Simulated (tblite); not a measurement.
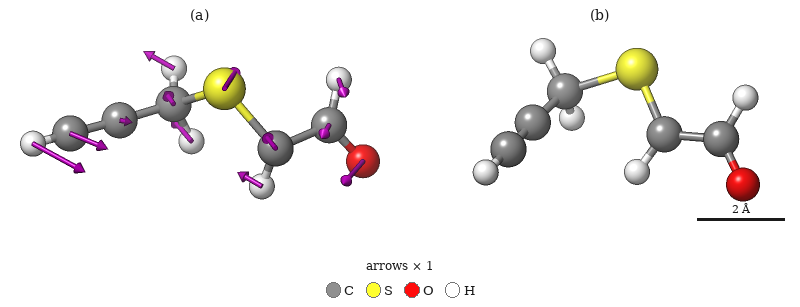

The structure of C5H5OS (multiplicity 2) before (left) and after (right) a relaxation, at one scale. The purple arrows give the displacements, at their true length.

Style: ball-and-stick. Shown at a tilt.

Method: GFN2-xTB geometry optimisation, gas phase (tblite 0.8.0). 

### Describe what moved and what it gained.

The largest move after the best rigid fit is that of an H atom, 1.56 Å. By element the largest moves are H 1.56 Å, O 1.49 Å, S 1.30 Å, C 1.02 Å. Some distances before and after: C–C 1.527 → 1.411 Å, C–S 1.814 → 1.704 Å, C–H 0.968 → 1.049 Å, C–C 1.272 → 1.197 Å. Among the angles between lasting bonds that change: S–C–C 104.2° → 121.4°, C–C–H 105.2° → 120.7°, C–C–H 124.4° → 114.7°. Groups turn about C–S by about 55°. The energy falls by 163.5 kJ/mol in 125 geometry steps. The run took 0.8 s on 1 thread of AMD EPYC 7B13, on a shared host.
